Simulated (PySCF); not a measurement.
## Si$_{6}$H$_{12}$O: NMR shielding calculation

System: Si$_{6}$H$_{12}$O, SMILES [SiH3]O[SiH]1[SiH2][SiH2][SiH2][SiH2]1.
Method: GIAO PBE0/pcSseg-1 NMR shielding, non-relativistic, gas phase (PySCF 2.14.0).

The geometry comes from this level: PBE0-D3(BJ)/def2-SVP. It belongs to a series of runs on one base structure; here: H on Si replaced by OSiH3. Figures and captions count atoms from 1; the log counts them from 0 in places.

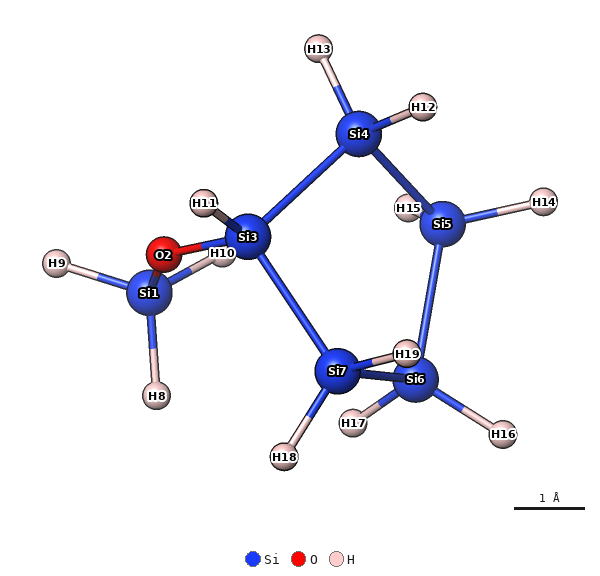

The structure as given in the input (ball-and-stick view, seen at a tilt; atoms are numbered from 1 in the order of the input).

Summary:

| quantity | value |
| --- | --- |
| outcome | converged |
| total energy | −1818.587712 hartree |
| HOMO | −7.38 eV |
| LUMO | −1.39 eV |
| dipole moment | 0.25 D |
| isotropic shielding, Si | 349.9 to 466.3 ppm |
| isotropic shielding, O | 338.1 ppm |
| isotropic shielding, H | 25.2 to 28.1 ppm |
| hardware | 1 CPU thread, shared host |
| wall time | 61 s |
| peak memory | 1.1 GiB |

The input:
```
{"job": {"kind": "nmr", "xc": "PBE0", "basis": "pcSseg-1"}, "charge": 0, "multiplicity": 1}
Si    -2.329752     0.382578     1.326447
O     -2.218053     0.096015    -0.304713
Si    -1.065690    -0.138723    -1.492440
Si     0.286338    -1.994033    -0.952844
Si     1.702138    -1.199829     0.762157
Si     1.670225     1.159497     0.566141
Si     0.524726     1.598250    -1.444138
H     -1.991121     1.806011     1.625335
H     -3.723294     0.092933     1.762839
H     -1.374505    -0.503222     2.063545
H     -1.782654    -0.279228    -2.793841
H      1.132694    -2.312292    -2.148685
H     -0.482667    -3.214123    -0.555056
H      3.092289    -1.731604     0.605911
H      1.183590    -1.604896     2.106137
H      3.044550     1.748978     0.594960
H      0.882147     1.729504     1.705592
H     -0.045708     2.979349    -1.508478
H      1.467059     1.392990    -2.592020
```

The first line tells a small driver script what to run in PySCF; the rest is the geometry in Å.

Launch command:
```bash
OMP_NUM_THREADS=1 python <driver script> task.json out
```

Output:
```
coarse grid: 18272 points
cycle   1  E = -1818.4418266478  dE =  8.206e-02  |g| = 7.455e-01  |ddm| = 4.016e+00
cycle   2  E = -1818.1688218950  dE =  2.730e-01  |g| = 1.381e+00  |ddm| = 2.082e+00
cycle   3  E = -1818.5393266729  dE = -3.705e-01  |g| = 8.617e-02  |ddm| = 1.667e+00
cycle   4  E = -1818.5408882311  dE = -1.562e-03  |g| = 2.997e-02  |ddm| = 1.635e-01
cycle   5  E = -1818.5411383094  dE = -2.501e-04  |g| = 7.260e-03  |ddm| = 6.279e-02
cycle   6  E = -1818.5411566541  dE = -1.834e-05  |g| = 1.427e-03  |ddm| = 1.560e-02
cycle   7  E = -1818.5411572606  dE = -6.065e-07  |g| = 3.060e-04  |ddm| = 2.526e-03
final grid: 147232 points
cycle   8  E = -1818.5877045059  dE = -1.596e-05  |g| = 6.645e-03  |ddm| = 2.600e-02
cycle   9  E = -1818.5876916401  dE =  1.287e-05  |g| = 1.060e-02  |ddm| = 1.309e-02
cycle  10  E = -1818.5877114065  dE = -1.977e-05  |g| = 7.505e-04  |ddm| = 8.968e-03
cycle  11  E = -1818.5877115044  dE = -9.789e-08  |g| = 1.689e-04  |ddm| = 1.121e-03
cycle  12  E = -1818.5877115150  dE = -1.058e-08  |g| = 2.385e-05  |ddm| = 3.569e-04
cycle  13  E = -1818.5877115152  dE = -2.060e-10  |g| = 5.379e-06  |ddm| = 5.716e-05
```

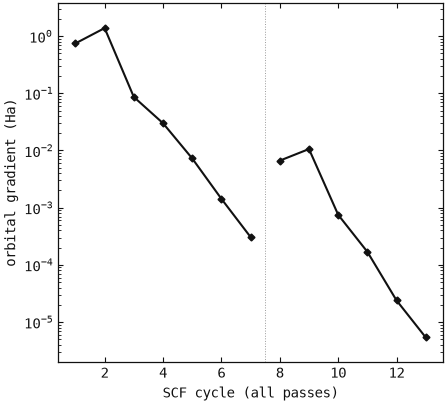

Convergence of the self-consistent field: orbital gradient against the SCF cycle. The dotted line marks the change from a coarse to the final integration grid. The first 7 cycles use a coarse grid, the final grid takes over at cycle 8, and the field converges after 13 cycles in all.

```
converged SCF energy = -1818.5877115152

GIAO shielding tensors (ppm)
atom      isotropic    diamagn.    paramagn.     s11        s22        s33       span
  0 Si     385.926     879.010    -493.084    340.797    352.604    464.377    123.580
  1 O      338.130     400.381     -62.251    247.755    369.678    396.958    149.203
  2 Si     349.917     879.058    -529.142    277.923    326.680    445.148    167.225
  3 Si     465.277     881.815    -416.538    453.139    466.476    476.217     23.078
  4 Si     465.773     881.404    -415.630    461.336    464.759    471.225      9.890
  5 Si     465.865     881.810    -415.945    454.904    466.543    476.149     21.245
  6 Si     466.272     882.121    -415.849    454.011    467.660    477.146     23.135
  7 H       26.428      29.865      -3.437     23.005     25.598     30.681      7.676
  8 H       26.419      27.790      -1.371     22.768     24.118     32.370      9.602
  9 H       26.550      31.102      -4.552     22.406     27.812     29.432      7.026
 10 H       25.166      28.520      -3.355     22.015     23.497     29.985      7.970
 11 H       28.074      30.057      -1.983     24.839     25.035     34.348      9.508
 12 H       27.562      29.518      -1.956     24.143     24.544     33.999      9.856
 13 H       27.563      29.432      -1.870     23.580     24.696     34.412     10.831
 14 H       27.555      29.938      -2.382     24.394     24.741     33.530      9.136
 15 H       27.459      29.539      -2.080     23.439     24.601     34.337     10.898
 16 H       27.522      30.845      -3.323     24.355     25.166     33.046      8.692
 17 H       27.517      29.699      -2.182     24.191     24.346     34.013      9.822
 18 H       28.117      30.265      -2.147     24.803     25.258     34.292      9.489
```

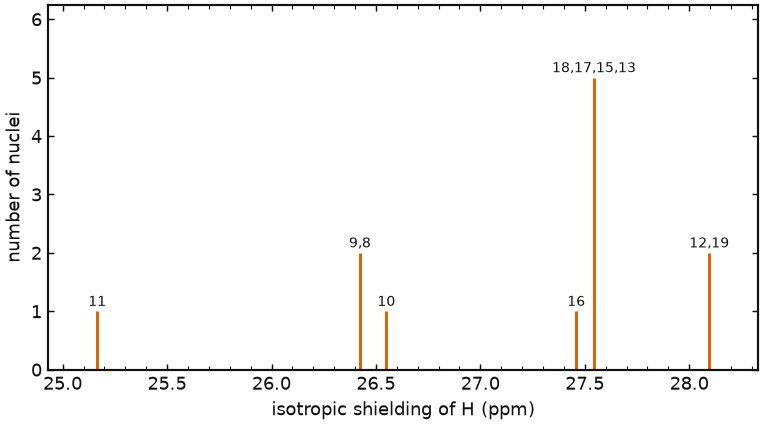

Isotropic shieldings of the hydrogen nuclei in this fixed geometry, labelled by atom number; shielding grows to the right, so chemical shift grows to the left. The least shielded is H11 (25.2 ppm), the most shielded H19 (28.1 ppm).

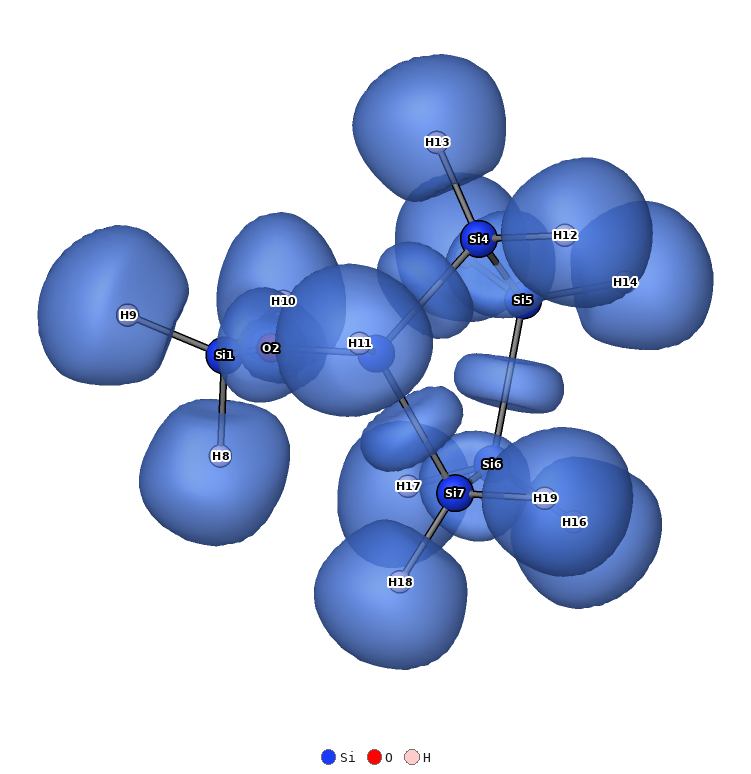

Isosurface of the ELF at 0.8 (blue), seen face on. Core shells and regions of very low density are left out.

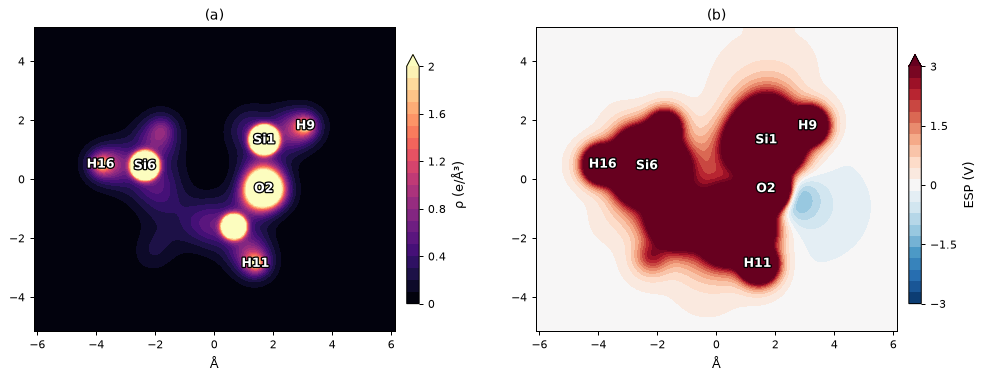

(a) total electron density; (b) electrostatic potential on the plane of atoms O2, Si1 and H9. The section cuts through Si, O and H sites. Si–H (1.49 Å): ρ at the midpoint is about 0.8 e/Å³.

Hardware used: one thread of Arm Neoverse V1. The machine was shared with other jobs.
